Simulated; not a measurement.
C10H20HfN2O

Input file:

```
crystal:
  periodic: [false, false, false]
  atoms:
    - {symbol: C, position_ang: [-2.845152, -1.069393, -0.294879]}
    - {symbol: N, position_ang: [-1.989846, 0.027064, -0.659231]}
    - {symbol: C, position_ang: [-2.535889, 0.804675, -1.740817]}
    - {symbol: Hf, position_ang: [-0.059731, 0.345086, -0.026251]}
    - {symbol: O, position_ang: [0.024696, 2.299458, 0.131382]}
    - {symbol: N, position_ang: [-0.090776, -0.445903, 1.865143]}
    - {symbol: C, position_ang: [-1.048283, 0.263477, 2.689230]}
    - {symbol: C, position_ang: [0.601203, -1.446110, 2.625572]}
    - {symbol: C, position_ang: [0.775507, -1.110760, -1.887658]}
    - {symbol: C, position_ang: [1.380449, -1.610075, -0.718892]}
    - {symbol: C, position_ang: [2.297382, -0.636267, -0.251729]}
    - {symbol: C, position_ang: [2.264473, 0.468221, -1.125111]}
    - {symbol: C, position_ang: [3.101758, 1.699393, -1.039156]}
    - {symbol: C, position_ang: [1.304993, 0.177983, -2.126222]}
    - {symbol: H, position_ang: [-3.844713, -0.719378, 0.007912]}
    - {symbol: H, position_ang: [-2.995223, -1.777420, -1.127218]}
    - {symbol: H, position_ang: [-2.420830, -1.626899, 0.543813]}
    - {symbol: H, position_ang: [-3.518837, 1.226835, -1.479999]}
    - {symbol: H, position_ang: [-2.673842, 0.209210, -2.659022]}
    - {symbol: H, position_ang: [-1.882958, 1.648692, -1.986231]}
    - {symbol: H, position_ang: [0.607400, 3.052009, 0.089186]}
    - {symbol: H, position_ang: [-0.564233, 0.763619, 3.541566]}
    - {symbol: H, position_ang: [-1.816843, -0.413332, 3.092652]}
    - {symbol: H, position_ang: [-1.573442, 1.037254, 2.116770]}
    - {symbol: H, position_ang: [1.326297, -1.980194, 2.010927]}
    - {symbol: H, position_ang: [-0.094484, -2.191610, 3.042131]}
    - {symbol: H, position_ang: [1.143435, -1.009346, 3.479421]}
    - {symbol: H, position_ang: [0.020074, -1.607133, -2.478328]}
    - {symbol: H, position_ang: [1.176890, -2.566501, -0.259895]}
    - {symbol: H, position_ang: [2.913485, -0.717614, 0.632682]}
    - {symbol: H, position_ang: [4.038702, 1.571146, -1.589542]}
    - {symbol: H, position_ang: [3.359190, 1.938600, -0.005341]}
    - {symbol: H, position_ang: [2.587046, 2.560064, -1.471649]}
    - {symbol: H, position_ang: [1.032133, 0.835141, -2.941216]}
basis:
  gaussian: {orbitals: def2-TZVPP}
hamiltonian: {xc: pbe0, dispersion: d4}
output: {orbitals: {seedname: orbitals}}
```

Run with:

```sh
dft run in.yaml --threads 11 --pin off --events-out ev --progress --plain --max-ram 174080MiB --backend cuda --devices 0, --max-vram 75GiB
```

Geometry: PBE0-D4/def2-TZVP; core potentials replace the inner electrons of Hf.

All numbers below come from RKS PBE0-D4/def2-TZVPP.

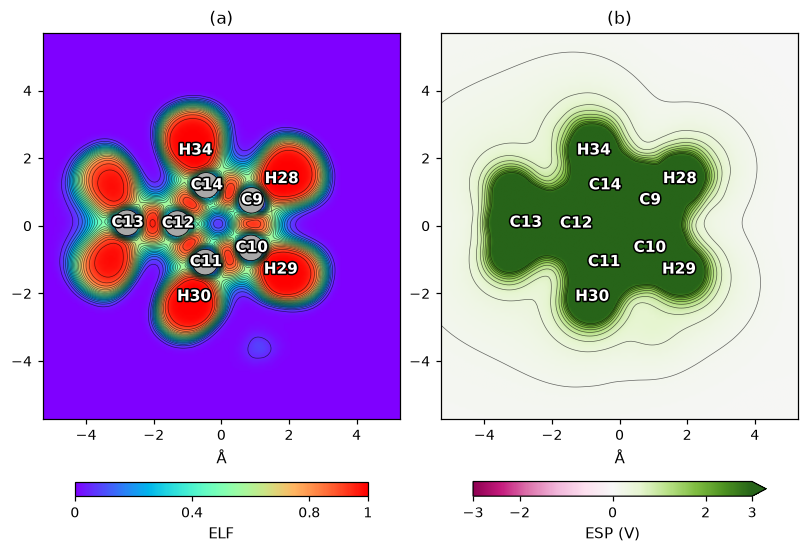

Figure 1. (a) ELF; (b) molecular electrostatic potential on the plane of atoms C12, C11 and H30. Grey discs cover the atomic cores in the ELF map.

Interpret the plot.

Answer.
- The plane passes through C and H nuclei.
- C–C (1.41 Å): the ELF peaks at about 0.95 between the atoms; a covalent bond.
- C–C (1.49 Å): the ELF peaks at about 0.95 between the atoms: localised, covalent bonding.
- The potential has no marked negative region in this plane.

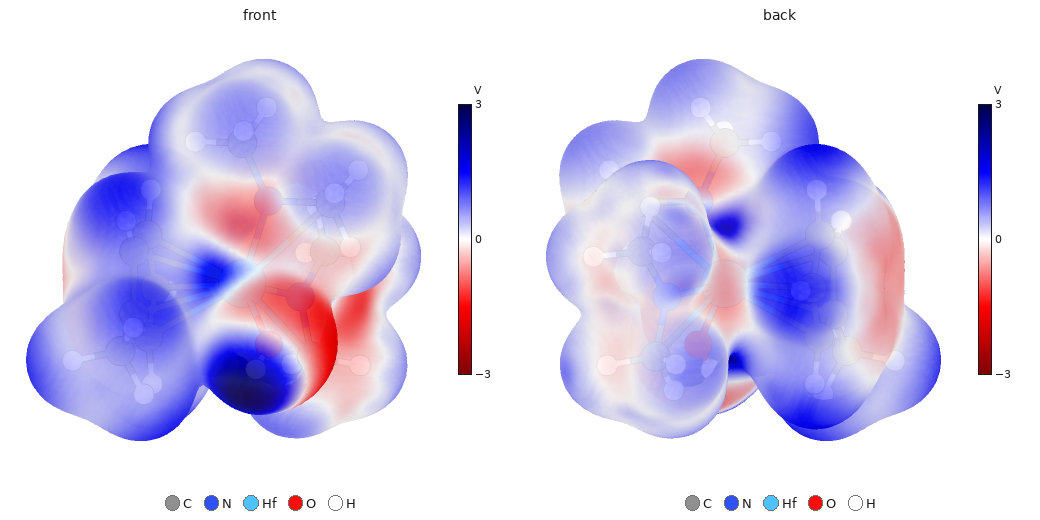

Figure 2. The electrostatic potential painted on the density surface at 0.004 e/bohr³, seen from the front and from behind; red is negative and blue positive.

Which sites attract a positive test charge, and which a negative one?

Answer. A positive charge is drawn to the negative regions and a negative charge to the positive ones. The most negative region (about −1.7 V, or −39 kcal/mol for a unit charge) lies over O5, the most positive (about +2.7 V, or +62 kcal/mol for a unit charge) over H21. O5 is a likely acceptor of a hydrogen bond.

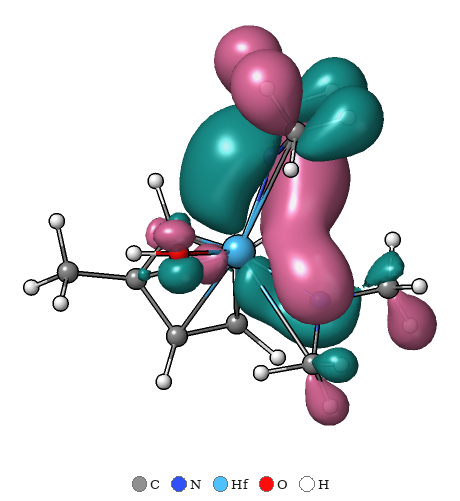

Figure 3. The HOMO−1 at ±0.08 Å⁻³ᐟ² (teal and pink are the two phases), seen at a tilt.

Where does this orbital lie, and at what energy?

Answer. It lies mainly on N6 (about 40 %), Hf4 (about 15 %), N2 (about 10 %) and C7 (about 5 %). Its energy is −6.07 eV.

Cost: the PBE0-D4/def2-TZVPP single point behind this (34 atoms in its input) needed 6.5 s of wall time on one NVIDIA H100 GPU, with 11 threads (processor not recorded). The program was a development build.
